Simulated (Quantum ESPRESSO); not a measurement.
# Sb: electron bands

A single layer of Sb with a hexagonal cell, 1.6 Å from its lowest to its highest nuclei, with a = 4.127 Å in the plane. The bands below were calculated in Quantum ESPRESSO with the PBE functional (a plane-wave cutoff of 1197 eV). Dots are the computed points. Zero is the top of the valence band.

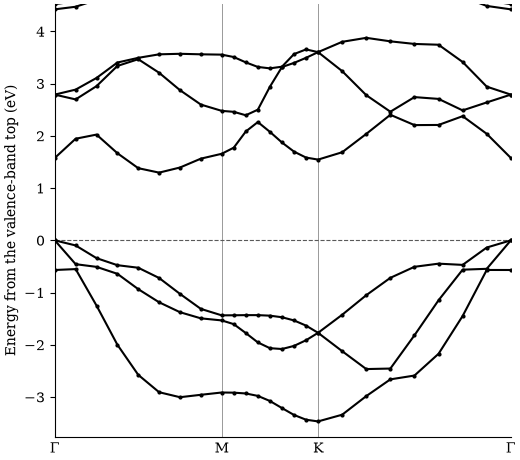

Along this path the valence-band top lies at Γ and the conduction-band bottom between M and Γ (about 37 % of the way from M). The gap between them is 1.30 eV and indirect; the smallest vertical gap is 1.58 eV, at Γ. The top valence bands (3 of them) reach down to −3.5 eV. PBE as a rule gives too small a gap, so the measured one is probably larger. Spin–orbit coupling is left out.

| point | highest filled (eV) | lowest empty (eV) | difference (eV) |
| --- | --- | --- | --- |
| Γ | 0.00 | 1.58 | 1.58 |
| M | −1.44 | 1.66 | 3.09 |
| K | −1.77 | 1.55 | 3.32 |

Measured cost of this study's runs, whether or not they are used above (Quantum ESPRESSO's pw.x, PBE, Sb, 2 atoms, cutoff 88 Ry), all on 4 MPI ranks of Arm Neoverse V1, shared host:

| run | k-mesh | wall time |
| --- | --- | --- |
| SCF | 9×9×1 | 27 s |
| bands at fixed density | – | 16 s |

Each time is that of one step. Some steps read the files of earlier runs, which need not all be listed here.

[This study's Quantum ESPRESSO runs used version 7.5.]
